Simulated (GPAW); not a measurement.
GeBH4F: property calculation

- system: GeBH4F, SMILES [BH2][GeH2][F]
- method: RPBE/real-space grid, RKS, scalar-relativistic datasets (GPAW 26.7.0)

The geometry comes from this level: GFN2-xTB.

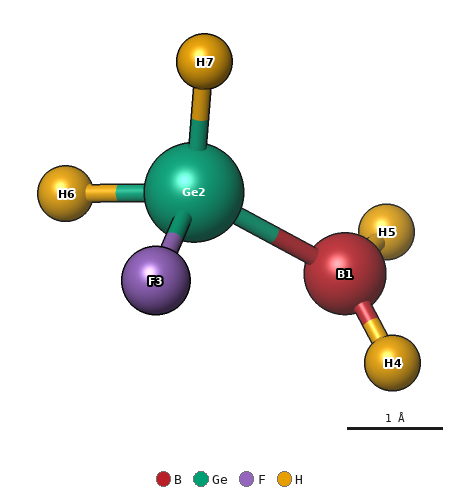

Figure 1. The structure (ball-and-stick view, seen at a tilt; atoms are numbered from 1 in the order of the input). Sticks mark near contacts. Bond lengths as drawn: B–Ge 2.01 Å, B–H 1.16 Å, F–Ge 1.77 Å and Ge–H 1.51 Å.

## Results in brief

```csv
quantity,value
outcome,converged
energy relative to the program's reference atoms,−27.0952 eV
largest force,1.000 eV/Å
HOMO,−7.42 eV
LUMO,−3.88 eV
dipole moment,2.83 D
hardware,"1 thread of AMD EPYC (Zen 3), 189 GiB of memory available, shared host"
wall time,72 s
peak memory,0.59 GiB
```

## Input (run.py)
```python
import numpy as np
from ase import Atoms
from ase.units import Bohr, Debye
from gpaw import GPAW

# Structure
positions_bohr = np.array(
              [[ -1.899326,   0.480387,  -1.420885],
               [  1.140884,   0.000019,   0.795556],
               [  1.347242,  -3.237271,   1.598595],
               [ -3.159376,  -1.235106,  -1.977863],
               [ -2.424556,   2.482231,  -2.167440],
               [  1.223484,   1.127033,   3.418571],
               [  3.771648,   0.382726,  -0.246553]])
molecule = Atoms(['B', 'Ge', 'F', 'H', 'H', 'H', 'H'], positions=positions_bohr * Bohr)
molecule.center(vacuum=4.5)

# GPAW settings
calculator = GPAW(mode='fd', h=0.2, xc='RPBE', maxiter=100, txt='-')
molecule.calc = calculator

energy = molecule.get_potential_energy()
print(f'Energy = {energy:.5f} eV')
forces = molecule.get_forces()
print('Forces (eV/Ang)')
for symbol, f in zip(molecule.symbols, forces):
    print(f'{symbol:2} {f[0]:9.4f} {f[1]:9.4f} {f[2]:9.4f}')
dipole = molecule.get_dipole_moment() / Debye
print(f'Dipole = {np.linalg.norm(dipole):.3f} D')
homo, lumo = calculator.get_homo_lumo()
print(f'HOMO                    {homo:.3f} eV')
print(f'LUMO: {lumo:.3f} eV')
print(f'Gap = {lumo - homo:.3f} eV')
```

Launch command:
```bash
python3 run.py
```

## The program's output
```
__  _  _
 | _ |_)|_||  |
 |__||  | ||/\| - 26.7.0

units:  Angstrom and eV
cores:  1
OpenMP: False

Versions:
  Python: 3.12.14
  ASE:    3.29.0
  Numpy:  2.5.5
  Scipy:  1.18.1
  Libxc:  7.0.0

Input parameters:
  mode=FD(),
  h=0.2,
  maxiter=100,
  xc=XC(name='RPBE')

Diagonalizing LCAO Hamiltonian
Converting LCAO to fd mode
        .------------------------------.
       /|                              |
      / |                              |
     /  |                              |
    /   |                              |
   /    |                              |
  /     |                              |
 *      |                              |
 |      |                              |
 |      |             H                |
 |      |                              |
 |      |           FGe  H             |
 |      |        B                     |
 |      |      H                       |
 |      |                              |
 |      .------------------------------.
 |     /                              /
 |    /                              /
 |   /                              /
 |  /                              /
 | /                              /
 |/                              /
 *------------------------------*

Atoms  # Å, Bohr magnetons
|   | symbol |        x |        y |        z |    initial magnetic moments |
|---|--------|----------|----------|----------|-----------------------------|
| 0 |      B | 5.166790 | 6.467300 | 4.895060 | ( 0.0000,  0.0000,  0.0000) |
| 1 |     Ge | 6.775600 | 6.213100 | 6.067950 | ( 0.0000,  0.0000,  0.0000) |
| 2 |      F | 6.884800 | 4.500000 | 6.492900 | ( 0.0000,  0.0000,  0.0000) |
| 3 |      H | 4.500000 | 5.559500 | 4.600320 | ( 0.0000,  0.0000,  0.0000) |
| 4 |      H | 4.888850 | 7.526630 | 4.500000 | ( 0.0000,  0.0000,  0.0000) |
| 5 |      H | 6.819310 | 6.809490 | 7.455990 | ( 0.0000,  0.0000,  0.0000) |
| 6 |      H | 8.167740 | 6.415620 | 5.516490 | ( 0.0000,  0.0000,  0.0000) |

Unit cell  # Å
| periodic |         x |         y |         z |   lengths |    angles |
|----------|-----------|-----------|-----------|-----------|-----------|
|       no | 12.667740 |  0.000000 |  0.000000 | 12.667740 | 90.000000 |
|       no |  0.000000 | 12.026630 |  0.000000 | 12.026630 | 90.000000 |
|       no |  0.000000 |  0.000000 | 11.955990 | 11.955990 | 90.000000 |

Number of symmetries: 1
Symmetry operations  # r_c * U_cc + t_c -> r_c
|   | kind |            matrix            |
|---|------|------------------------------|
| 0 |  E   |  1, 0, 0,  0, 1, 0,  0, 0, 1 |

BZ-sampling:
  Number of BZ points: 1
  Number of IBZ points: 1

  Monkhorst-Pack size: [1, 1, 1]
  Monkhorst-Pack shift: [0, 0, 0]

K-points  # in reciprocal-cell coordinates
|   |                                coordinates |     weight |
|---|--------------------------------------------|------------|
| 0 | (  0.00000000,   0.00000000,   0.00000000) | 1.00000000 |

Uniform wave function grid shape: (np.int64(63), np.int64(59), np.int64(59))
Spin-components: 1 (collinear spins)
Bands:           15
Projectors:      27
Spin-degeneracy: 2
Datatype:        float64

  Storage: CPU
  Wave functions: 26_316_360 bytes (26_316_360 per core)

Parallelization:
  kpt:    1
  domain: 1
  band:   1

Density:
  Valence electrons: 18.0
  Components: 1
  Grid points: [64 60 60]
  Charge: 0.0  # |e|

Potential:
  Grid points: [64 60 60]

species:
  B:
    name:    Boron
    Z:       5.0
    valence: 3
    core:    2
    charge:  0.0  # [|e|]
    file:    B.RPBE.gz
    compensation charges:
      type: gauss
      rc: 0.20  # [Å]
      lmax: 2
    cutoffs:
      filter: 1.14  # [Å]
      core: 1.38  # [Å]
    projectors
    | kind |    occ | energy [eV] | rcut [Å] |
    |------|--------|-------------|----------|
    |   2s |  2.000 |      -9.489 |    0.635 |
    |   2p |  1.000 |      -3.587 |    0.635 |
    |    s |        |      17.723 |    0.635 |
    |    p |        |      23.625 |    0.635 |
    |    d |        |       0.000 |    0.635 |

    Using partial waves for B as LCAO basis

  Ge:
    name:    Germanium
    Z:       32.0
    valence: 4
    core:    28
    charge:  0.0  # [|e|]
    file:    Ge.RPBE.gz
    compensation charges:
      type: gauss
      rc: 0.32  # [Å]
      lmax: 2
    cutoffs:
      filter: 1.77  # [Å]
      core: 3.42  # [Å]
    projectors
    | kind |    occ | energy [eV] | rcut [Å] |
    |------|--------|-------------|----------|
    |   4s |  2.000 |     -11.662 |    1.005 |
    |   4p |  2.000 |      -3.859 |    1.005 |
    |    s |        |      15.549 |    1.005 |
    |    p |        |      23.352 |    1.005 |
    |    d |        |       0.000 |    1.005 |

    Using partial waves for Ge as LCAO basis

  F:
    name:    Fluorine
    Z:       9.0
    valence: 7
    core:    2
    charge:  0.0  # [|e|]
    file:    F.RPBE.gz
    compensation charges:
      type: gauss
      rc: 0.20  # [Å]
      lmax: 2
    cutoffs:
      filter: 1.14  # [Å]
      core: 0.74  # [Å]
    projectors
    | kind |    occ | energy [eV] | rcut [Å] |
    |------|--------|-------------|----------|
    |   2s |  2.000 |     -29.979 |    0.635 |
    |   2p |  5.000 |     -11.057 |    0.635 |
    |    s |        |      -2.768 |    0.635 |
    |    p |        |      16.154 |    0.635 |
    |    d |        |       0.000 |    0.635 |

    Using partial waves for F as LCAO basis

  H:
    name:    Hydrogen
    Z:       1.0
    valence: 1
    core:    0
    charge:  0.0  # [|e|]
    file:    H.RPBE.gz
    compensation charges:
      type: gauss
      rc: 0.15  # [Å]
      lmax: 2
    cutoffs:
      filter: 0.85  # [Å]
      core: 0.53  # [Å]
    projectors
    | kind |    occ | energy [eV] | rcut [Å] |
    |------|--------|-------------|----------|
    |   1s |  1.000 |      -6.572 |    0.476 |
    |    s |        |      20.639 |    0.476 |
    |    p |        |       0.000 |    0.476 |

    Using partial waves for H as LCAO basis

Reference energy: -60541.758763  # eV

eigensolver:
  PPCG
  Converge bands: occupied
  niter=2

density mixing:
  MSR1-Mixer
  Pratt-step length: 0.05
  Maximum mixing coefficient: 0.75
  Old densities: 10
  SVD Regularization: 0.005
  Good broyden scale: 1.0
  Trust region scale: 1.0
  Backstep threshold: 4.0
  History deletion threshold: 6.0
  Fourier metric: weight=20.0, sigma=0.015

occupation numbers:
  # Zero width

FastPoissonSolver using
    Stencil: 6*3+1=19 point O(h^6) finite-difference Laplacian
    FFT axes: []
    FST axes: [np.int64(1), np.int64(2), np.int64(0)]

xc functional:
  name: RPBE with 2 nearest neighbor stencil
interpolation: tri-quintic # 5. degree polynomial

Initialization done in: 8.648 s

convergence criteria:
- Maximum [total energy] change in last 3 cyles: 0.0005 eV / valence electron
- Maximum integral of absolute [dens]ity change: 0.0001 electrons / valence electron
- Maximum integral of absolute [eigenst]ate change: 4e-08 eV^2 / valence electron
maximum number of iterations: 100

SCF iterations
|iter     |     time |      energy | eigst |  dens |
|---------|----------|-------------|-------|-------|
|iter:   1| 00:00:12 |  -29.561594 | +1.01 |       |
|iter:   2| 00:00:18 |  -29.229076 | -0.12 | -0.63 |
|iter:   3| 00:00:23 |  -27.158516 | +0.21 | -0.66 |
|iter:   4| 00:00:27 |  -27.091457 | -0.45 | -1.24 |
|iter:   5| 00:00:32 |  -27.093853 | -1.43 | -1.80 |
|iter:   6| 00:00:37 |  -27.094761c| -1.98 | -2.09 |
|iter:   7| 00:00:42 |  -27.095139c| -3.00 | -2.52 |
|iter:   8| 00:00:47 |  -27.095174c| -3.70 | -3.08 |
|iter:   9| 00:00:51 |  -27.095177c| -4.59 | -3.75 |
|iter:  10| 00:00:56 |  -27.095177c| -5.28 | -4.13c|
|iter:  11| 00:01:01 |  -27.095177c| -6.04 | -4.65c|
|iter:  12| 00:01:05 |  -27.095177c| -6.70 | -5.12c|
|iter:  13| 00:01:09 |  -27.095177c| -7.40c| -5.64c|

Converged in 13 steps
SCF loop duration: 60.212 s (4.632 s/step)
Energy contributions relative to reference atoms: (reference = -60541.758763)

Energy contributions:
  Kinetic:          46.901216
  Coulomb:         -46.903546
  Zero:              0.351584
  External:          0.000000
  Xc:              -27.444432
  Entropy:           0.000000
  Spinorbit:         0.000000
  ----------------------------
  Free energy:     -27.095177
  Extrapolated:    -27.095177

dipole moment: (-0.178843, 0.512166, -0.229593)  # |e|*Ang

Fermi level: -5.653
Eigenvalues  # (at kpt = [0.000, 0.000, 0.000])
| band index |      eig [eV] | occ [0-2] |
|------------|---------------|-----------|
|          0 |       -27.802 |     2.000 |
|          1 |       -14.631 |     2.000 |
|          2 |       -12.512 |     2.000 |
|          3 |        -9.851 |     2.000 |
|          4 |        -9.450 |     2.000 |
|          5 |        -9.134 |     2.000 |
|          6 |        -8.961 |     2.000 |
|          7 |        -7.734 |     2.000 |
|          8 |        -7.424 |     2.000 |
|          9 |        -3.881 |     0.000 |
|         10 |        -1.067 |     0.000 |
|         11 |        -0.369 |     0.000 |
|         12 |         0.003 |     0.000 |
|         13 |         0.720 |     0.000 |
|         14 |         0.824 |     0.000 |

Gap: 3.544 eV
Transition (v -> c):
  (s=0, k=0, n=8, [0.00, 0.00, 0.00]) -> (s=0, k=0, n=9, [0.00, 0.00, 0.00])
No difference between direct/indirect transitions
vacuum-level: 0.000  # V
Energy = -27.09518 eV

Forces  # eV/Ang
|        x |        y |        z |
|----------|----------|----------|
|  0.03009 |  0.16478 |  0.00590 |  # B    0
|  0.19109 | -0.26265 |  0.20850 |  # Ge   1
| -0.36706 | -0.92867 | -0.02108 |  # F    2
| -0.44338 | -0.70284 | -0.18428 |  # H    3
| -0.20018 |  0.81921 | -0.30085 |  # H    4
| -0.21625 |  0.63167 |  0.73955 |  # H    5
|  0.71585 |  0.36230 | -0.59665 |  # H    6

Force computation time: 0.208  # s
Forces (eV/Ang)
B     0.0301    0.1648    0.0059
Ge    0.1911   -0.2627    0.2085
F    -0.3671   -0.9287   -0.0211
H    -0.4434   -0.7028   -0.1843
H    -0.2002    0.8192   -0.3009
H    -0.2162    0.6317    0.7396
H     0.7159    0.3623   -0.5967
Dipole = 2.829 D
HOMO                    -7.424 eV
LUMO: -3.881 eV
Gap = 3.544 eV
```

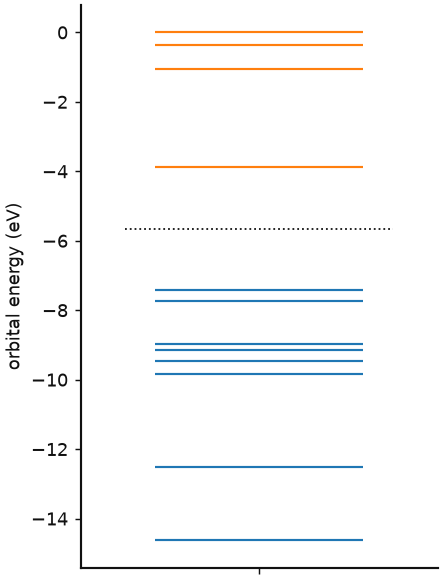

Figure 2. Orbital energies near the frontier; the dotted line parts filled from empty levels, and levels within 0.02 eV of each other stand side by side. Highest filled −7.42 eV, lowest empty −3.88 eV, 3.54 eV apart.
